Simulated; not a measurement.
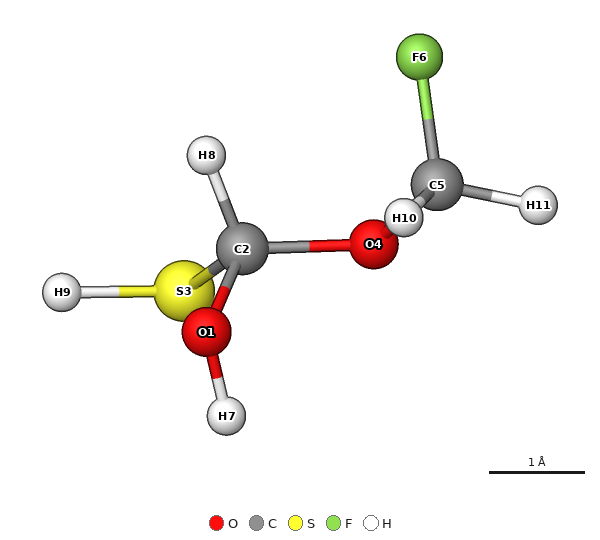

Fig. 1: The starting structure (ball-and-stick view, seen at a tilt; atoms are numbered from 1 in the order of the input). Bond lengths as drawn: C–F 1.37 Å, C–H 1.10 Å, C–O 1.37 to 1.40 Å, C–S 1.83 Å, H–O 0.97 Å and H–S 1.35 Å.

C$_{2}$H$_{5}$FO$_{2}$S: nudged elastic band (part 1 of 3)

System: C$_{2}$H$_{5}$FO$_{2}$S.
Method: RKS PBE0-D4/def2-SVP.

The run did not end well. It belongs to a series of runs on one base structure; here: band between the two ends.

The program's output:
```
Engine: dft, x86_64-unknown-linux-gnu
Functional definition: PBE0
  parameter a = 0.25
  parameter kappa = 0.804
  parameter beta = 0.06672455060314922
  exchange = (1 - a)*pbe_x(kappa = kappa, mu = beta*pi^2/3) + a*exact_x
  correlation = pbe_c(beta = beta)
1208 factors; integrals over basis functions are off by at most 3.7e-4 eV
mean field evaluation 1: about -19774.4805 eV, gradient 4.5e1 eV
mean field evaluation 2: about -19772.6662 eV, gradient 5.6e1 eV
mean field evaluation 4: about -19777.9820 eV, gradient 1.6e0 eV
mean field evaluation 8: about -19778.0338 eV, gradient 1.6e-1 eV
mean field evaluation 16: about -19778.0339 eV, gradient 5.6e-5 eV
mean field -19778.03388311 eV, -726.8293391713 hartree, gradient 5.6e-5 eV, S^2 0.000000; 0 other end points of the search recorded, 0 dependent functions left out
the calculation of the forces begins
reference -19778.03390574 eV, -726.8293400030 hartree; 29, 29 occupied and 84, 84 virtual orbitals, 1208 factors
1200 factors; integrals over basis functions are off by at most 1.2e-3 eV
mean field evaluation 32: about -19775.9424 eV, gradient 3.4e-5 eV
mean field -19775.94235875 eV, -726.7524770689 hartree, gradient 3.4e-5 eV, S^2 0.000000; 0 other end points of the search recorded, 0 dependent functions left out
[... from here on the field's lines of each further geometry are left out, up to the last ...]
NEB iter   1: max|band force component| = 6.240e1 eV/Å  barrier→ = 15.5499 eV  barrier← = 13.4420 eV  Δτ_max = 0.1968 Å  (255 SCF iters)
NEB iter   2: max|band force component| = 9.837e0 eV/Å  barrier→ = 6.9907 eV  barrier← = 4.8828 eV  Δτ_max = 0.1986 Å  (248 SCF iters)
NEB iter   3: max|band force component| = 6.085e0 eV/Å  barrier→ = 4.8634 eV  barrier← = 2.7555 eV  Δτ_max = 0.2000 Å  (227 SCF iters)
NEB iter   4: max|band force component| = 3.141e0 eV/Å  barrier→ = 3.7492 eV  barrier← = 1.6413 eV  Δτ_max = 0.2000 Å  (235 SCF iters)
NEB iter   5: max|band force component| = 6.603e0 eV/Å  barrier→ = 3.7812 eV  barrier← = 1.6733 eV  Δτ_max = 0.1018 Å  (228 SCF iters)
NEB iter   6: max|band force component| = 2.143e0 eV/Å  barrier→ = 3.6488 eV  barrier← = 1.5409 eV  Δτ_max = 0.1962 Å  (217 SCF iters)
NEB iter   7: max|band force component| = 1.903e0 eV/Å  barrier→ = 3.3548 eV  barrier← = 1.2469 eV  Δτ_max = 0.1964 Å  (220 SCF iters)
NEB iter   8: max|band force component| = 2.214e0 eV/Å  barrier→ = 3.3080 eV  barrier← = 1.2001 eV  Δτ_max = 0.1006 Å  (226 SCF iters)
NEB iter   9: max|band force component| = 1.260e0 eV/Å  barrier→ = 2.8890 eV  barrier← = 0.7811 eV  Δτ_max = 0.1006 Å  (213 SCF iters)
NEB iter  10: max|band force component| = 6.735e-1 eV/Å  barrier→ = 2.6521 eV  barrier← = 0.5442 eV  Δτ_max = 0.1003 Å  (214 SCF iters)
NEB iter  11: max|band force component| = 4.914e-1 eV/Å  barrier→ = 2.5421 eV  barrier← = 0.4342 eV  CI = image 5  Δτ_max = 0.1002 Å  (218 SCF iters)
NEB iter  12: max|band force component| = 3.028e-1 eV/Å  barrier→ = 2.5602 eV  barrier← = 0.4523 eV  CI = image 5  Δτ_max = 0.1983 Å  (212 SCF iters)
NEB iter  13: max|band force component| = 7.469e-1 eV/Å  barrier→ = 2.5671 eV  barrier← = 0.4592 eV  CI = image 5  Δτ_max = 0.1004 Å  (226 SCF iters)
NEB iter  14: max|band force component| = 3.465e-1 eV/Å  barrier→ = 2.5615 eV  barrier← = 0.4536 eV  CI = image 5  Δτ_max = 0.1984 Å  (215 SCF iters)
NEB iter  15: max|band force component| = 9.061e-1 eV/Å  barrier→ = 2.5964 eV  barrier← = 0.4885 eV  CI = image 2  Δτ_max = 0.1002 Å  (216 SCF iters)
NEB iter  16: max|band force component| = 1.252e0 eV/Å  barrier→ = 2.6053 eV  barrier← = 0.4974 eV  CI = image 2  Δτ_max = 0.1007 Å  (217 SCF iters)
NEB iter  17: max|band force component| = 1.218e0 eV/Å  barrier→ = 2.7866 eV  barrier← = 0.6787 eV  CI = image 2  Δτ_max = 0.2000 Å  (218 SCF iters)
NEB iter  18: max|band force component| = 5.843e-1 eV/Å  barrier→ = 2.7971 eV  barrier← = 0.6892 eV  CI = image 2  Δτ_max = 0.1998 Å  (219 SCF iters)
NEB iter  19: max|band force component| = 4.983e-1 eV/Å  barrier→ = 2.8064 eV  barrier← = 0.6985 eV  CI = image 2  Δτ_max = 0.1986 Å  (221 SCF iters)
NEB iter  20: max|band force component| = 6.430e-1 eV/Å  barrier→ = 2.7824 eV  barrier← = 0.6745 eV  CI = image 2  Δτ_max = 0.1001 Å  (217 SCF iters)
NEB iter  21: max|band force component| = 3.604e-1 eV/Å  barrier→ = 2.7823 eV  barrier← = 0.6744 eV  CI = image 2  Δτ_max = 0.0998 Å  (218 SCF iters)
NEB iter  22: max|band force component| = 2.361e-1 eV/Å  barrier→ = 2.7808 eV  barrier← = 0.6729 eV  CI = image 2  Δτ_max = 0.0999 Å  (217 SCF iters)
NEB iter  23: max|band force component| = 2.305e-1 eV/Å  barrier→ = 2.7802 eV  barrier← = 0.6723 eV  CI = image 2  Δτ_max = 0.0997 Å  (217 SCF iters)
NEB iter  24: max|band force component| = 1.749e-1 eV/Å  barrier→ = 2.7801 eV  barrier← = 0.6721 eV  CI = image 2  Δτ_max = 0.1001 Å  (220 SCF iters)
NEB iter  25: max|band force component| = 1.280e-1 eV/Å  barrier→ = 2.7799 eV  barrier← = 0.6720 eV  CI = image 2  Δτ_max = 0.1000 Å  (216 SCF iters)
NEB iter  26: max|band force component| = 1.521e-1 eV/Å  barrier→ = 2.7799 eV  barrier← = 0.6720 eV  CI = image 2  Δτ_max = 0.0503 Å  (211 SCF iters)
NEB iter  27: max|band force component| = 1.637e-1 eV/Å  barrier→ = 2.7799 eV  barrier← = 0.6720 eV  CI = image 2  Δτ_max = 0.0250 Å  (209 SCF iters)
NEB iter  28: max|band force component| = 9.281e-2 eV/Å  barrier→ = 2.7799 eV  barrier← = 0.6720 eV  CI = image 2  Δτ_max = 0.0501 Å  (212 SCF iters)
NEB iter  29: max|band force component| = 1.177e-1 eV/Å  barrier→ = 2.7799 eV  barrier← = 0.6720 eV  CI = image 2  Δτ_max = 0.0501 Å  (208 SCF iters)
NEB iter  30: max|band force component| = 1.565e-1 eV/Å  barrier→ = 2.7799 eV  barrier← = 0.6720 eV  CI = image 2  Δτ_max = 0.1002 Å  (208 SCF iters)
NEB iter  31: max|band force component| = 1.870e-1 eV/Å  barrier→ = 2.7799 eV  barrier← = 0.6720 eV  CI = image 2  Δτ_max = 0.1001 Å  (205 SCF iters)
NEB iter  32: max|band force component| = 2.127e-1 eV/Å  barrier→ = 2.7799 eV  barrier← = 0.6720 eV  CI = image 2  Δτ_max = 0.1001 Å  (201 SCF iters)
NEB iter  33: max|band force component| = 2.103e-1 eV/Å  barrier→ = 2.7799 eV  barrier← = 0.6720 eV  CI = image 2  Δτ_max = 0.1000 Å  (200 SCF iters)
NEB iter  34: max|band force component| = 1.914e-1 eV/Å  barrier→ = 2.7799 eV  barrier← = 0.6720 eV  CI = image 2  Δτ_max = 0.1003 Å  (201 SCF iters)
NEB iter  35: max|band force component| = 2.003e-1 eV/Å  barrier→ = 2.7799 eV  barrier← = 0.6720 eV  CI = image 2  Δτ_max = 0.1003 Å  (204 SCF iters)
NEB iter  36: max|band force component| = 2.023e-1 eV/Å  barrier→ = 2.7799 eV  barrier← = 0.6720 eV  CI = image 2  Δτ_max = 0.1009 Å  (197 SCF iters)
NEB iter  37: max|band force component| = 2.987e-1 eV/Å  barrier→ = 2.7799 eV  barrier← = 0.6720 eV  CI = image 2  Δτ_max = 0.1005 Å  (198 SCF iters)
NEB iter  38: max|band force component| = 4.161e-1 eV/Å  barrier→ = 2.7799 eV  barrier← = 0.6720 eV  CI = image 2  Δτ_max = 0.2000 Å  (192 SCF iters)
NEB iter  39: max|band force component| = 4.450e-1 eV/Å  barrier→ = 2.7799 eV  barrier← = 0.6720 eV  CI = image 2  Δτ_max = 0.2000 Å  (197 SCF iters)
NEB iter  40: max|band force component| = 4.289e-1 eV/Å  barrier→ = 2.7799 eV  barrier← = 0.6720 eV  CI = image 2  Δτ_max = 0.2000 Å  (191 SCF iters)
NEB iter  41: max|band force component| = 3.148e-1 eV/Å  barrier→ = 2.7799 eV  barrier← = 0.6720 eV  CI = image 2  Δτ_max = 0.2000 Å  (198 SCF iters)
NEB iter  42: max|band force component| = 5.201e-1 eV/Å  barrier→ = 2.7799 eV  barrier← = 0.6720 eV  CI = image 2  Δτ_max = 0.1018 Å  (202 SCF iters)
NEB iter  43: max|band force component| = 3.998e-1 eV/Å  barrier→ = 2.7799 eV  barrier← = 0.6720 eV  CI = image 2  Δτ_max = 0.1018 Å  (192 SCF iters)
NEB iter  44: max|band force component| = 3.307e-1 eV/Å  barrier→ = 2.7799 eV  barrier← = 0.6720 eV  CI = image 2  Δτ_max = 0.1025 Å  (192 SCF iters)
NEB iter  45: max|band force component| = 2.345e-1 eV/Å  barrier→ = 2.7799 eV  barrier← = 0.6720 eV  CI = image 2  Δτ_max = 0.1020 Å  (190 SCF iters)
NEB iter  46: max|band force component| = 1.633e-1 eV/Å  barrier→ = 2.7799 eV  barrier← = 0.6720 eV  CI = image 2  Δτ_max = 0.1012 Å  (187 SCF iters)
NEB iter  47: max|band force component| = 1.775e-1 eV/Å  barrier→ = 2.7799 eV  barrier← = 0.6720 eV  CI = image 2  Δτ_max = 0.0504 Å  (178 SCF iters)
NEB iter  48: max|band force component| = 1.156e-1 eV/Å  barrier→ = 2.7799 eV  barrier← = 0.6720 eV  CI = image 2  Δτ_max = 0.0505 Å  (194 SCF iters)
NEB iter  49: max|band force component| = 1.060e-1 eV/Å  barrier→ = 2.7799 eV  barrier← = 0.6720 eV  CI = image 2  Δτ_max = 0.0501 Å  (193 SCF iters)
NEB iter  50: max|band force component| = 1.129e-1 eV/Å  barrier→ = 2.7799 eV  barrier← = 0.6720 eV  CI = image 2  Δτ_max = 0.0250 Å  (195 SCF iters)
NEB iter  51: max|band force component| = 8.784e-2 eV/Å  barrier→ = 2.7799 eV  barrier← = 0.6720 eV  CI = image 2  Δτ_max = 0.0252 Å  (185 SCF iters)
NEB iter  52: max|band force component| = 7.608e-2 eV/Å  barrier→ = 2.7799 eV  barrier← = 0.6720 eV  CI = image 2  Δτ_max = 0.0252 Å  (188 SCF iters)
NEB iter  53: max|band force component| = 6.742e-2 eV/Å  barrier→ = 2.7799 eV  barrier← = 0.6720 eV  CI = image 2  Δτ_max = 0.0252 Å  (187 SCF iters)
NEB iter  54: max|band force component| = 6.326e-2 eV/Å  barrier→ = 2.7799 eV  barrier← = 0.6720 eV  CI = image 2  Δτ_max = 0.0252 Å  (187 SCF iters)
NEB iter  55: max|band force component| = 5.868e-2 eV/Å  barrier→ = 2.7799 eV  barrier← = 0.6720 eV  CI = image 2  Δτ_max = 0.0252 Å  (187 SCF iters)
NEB iter  56: max|band force component| = 5.890e-2 eV/Å  barrier→ = 2.7799 eV  barrier← = 0.6720 eV  CI = image 2  Δτ_max = 0.0252 Å  (187 SCF iters)
NEB iter  57: max|band force component| = 5.360e-2 eV/Å  barrier→ = 2.7799 eV  barrier← = 0.6720 eV  CI = image 2  Δτ_max = 0.0252 Å  (187 SCF iters)
NEB iter  58: max|band force component| = 5.702e-2 eV/Å  barrier→ = 2.7799 eV  barrier← = 0.6720 eV  CI = image 2  Δτ_max = 0.0125 Å  (192 SCF iters)
NEB iter  59: max|band force component| = 6.186e-2 eV/Å  barrier→ = 2.7799 eV  barrier← = 0.6720 eV  CI = image 2  Δτ_max = 0.0252 Å  (186 SCF iters)
the calculation of the forces begins
reference -19775.94483075 eV, -726.7525679133 hartree; 29, 29 occupied and 84, 84 virtual orbitals, 1206 factors
these checks for a lower state are left out or cut short: starts, cluster_reference, orbital_swaps, neighbouring_geometries, increment
1201 factors; integrals over basis functions are off by at most 1.1e-3 eV
mean field -19775.74881527 eV, -726.7453644773 hartree, gradient 1.5e-5 eV, S^2 0.000000; 0 other end points of the search recorded, 0 dependent functions left out
the calculation of the forces begins
reference -19775.74883849 eV, -726.7453653304 hartree; 29, 29 occupied and 84, 84 virtual orbitals, 1201 factors
NEB iter  60: max|band force component| = 8.612e-2 eV/Å  barrier→ = 2.7799 eV  barrier← = 0.6720 eV  CI = image 2  Δτ_max = 0.0504 Å  (188 SCF iters)
```

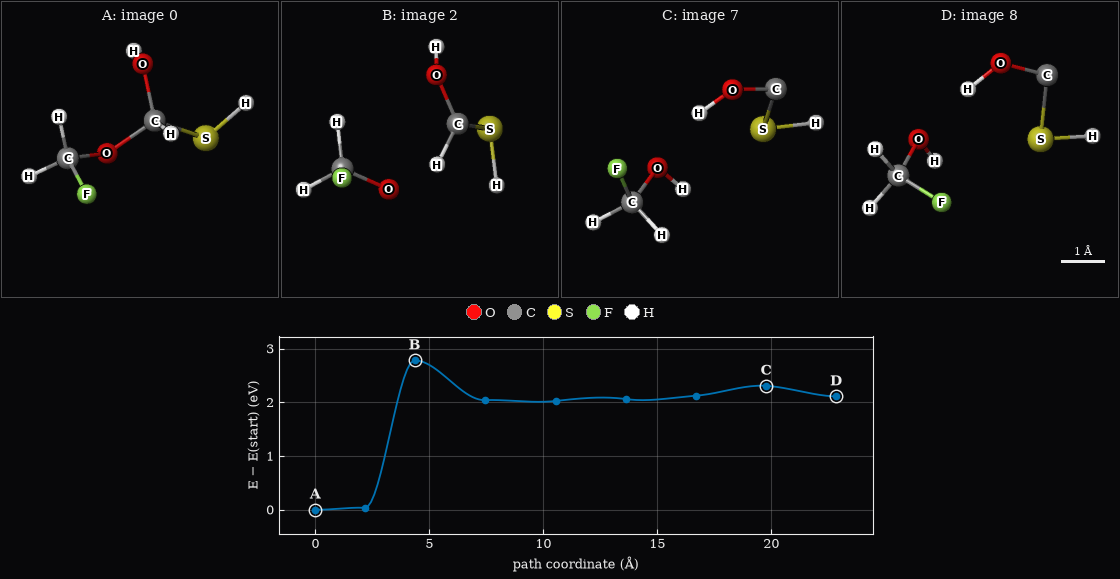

Fig. 2: Images of the last band (counted from 0; ball-and-stick, seen at a tilt) above the energy along the path; the line is a cubic interpolation that uses the forces. The highest image is number 2, 2.780 eV above the start and 0.672 eV above the end (the climbing image); the end lies 2.108 eV above the start. The path is 22.84 Å long. The band had not converged after 60 iterations.

Run time: the PBE0-D4/def2-SVP path search behind this (11 atoms in its input) lasted 13 min of wall time on 2 threads of Intel Xeon Platinum 8581C (Emerald Rapids), with a peak memory of 0.29 GiB. Command: `dft run input.yaml --threads 2 --pin off --max-ram 3072MiB --backend cpu --events-out ev --progress --plain --runs-dir out`. The host was shared, and the program was a development build.
